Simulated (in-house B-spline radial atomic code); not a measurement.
The Ra⁺ ion; electrons: [Rn] 7s1 (high spin). All runs are scalar-relativistic, spin-polarised and spherical, computed with an in-house B-spline radial code (spin-free X2C). Hartree-Fock is the average over the configuration. Wanted, and plotted below: the eigenvalue (eV) of the 6p up orbital by 10 methods.

The deepest is Hartree-Fock (−27.4) and the shallowest AM05 (−22.3), a spread of 5.04 eV. In order (eV): Hartree-Fock (−27.4), Hartree-Fock (fractional occupations) (−27.4), BHandHLYP (−25.1), B97-1 (−23.5), LDA (VWN5) (−22.5), LDA (PW92) (−22.5), BP86 (−22.4), PBEsol (−22.4), PBE (−22.3), AM05 (−22.3). On the whole, exact exchange removes self-interaction and deepens occupied levels.

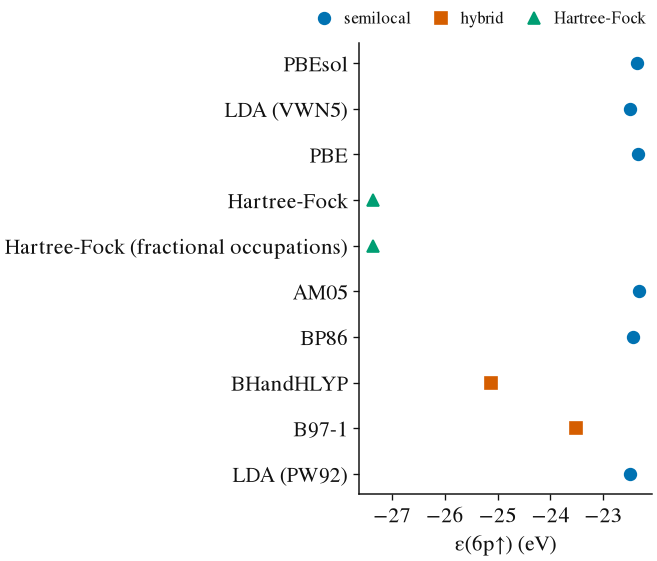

Time and hardware: 10 timed runs behind this took 0.39 to 0.64 s of wall time each (median 0.45 s), on one thread (processor not recorded).
